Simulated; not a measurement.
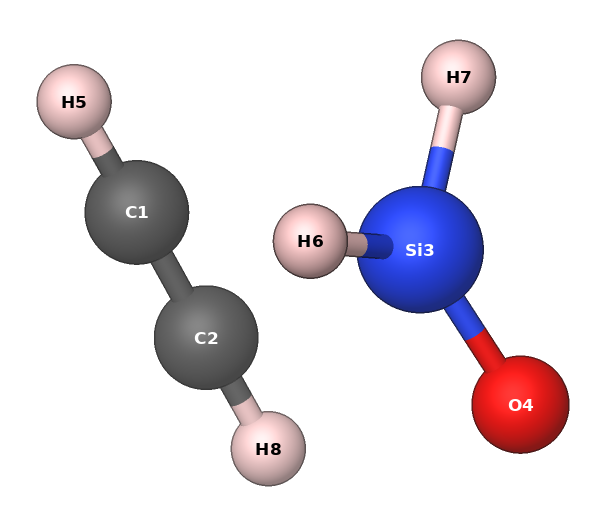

The geometry was computed by an optimisation with PBE0-D4/def2-TZVP. No frequency run is at hand to confirm it as a minimum.

Estimate the angles C2–C1–H5, C1–C2–H8, O4–Si3–H6, H6–Si3–H7.

```csv
angle,degrees
C2–C1–H5,179.2
C1–C2–H8,179.6
O4–Si3–H6,123.7
H6–Si3–H7,110.0
```

Time and hardware: the PBE0-D4/def2-TZVP run behind this (8 atoms in its input) needed 60 s of wall time on 2 threads of Arm Neoverse V1. The host was shared with other jobs. The program was a development build.
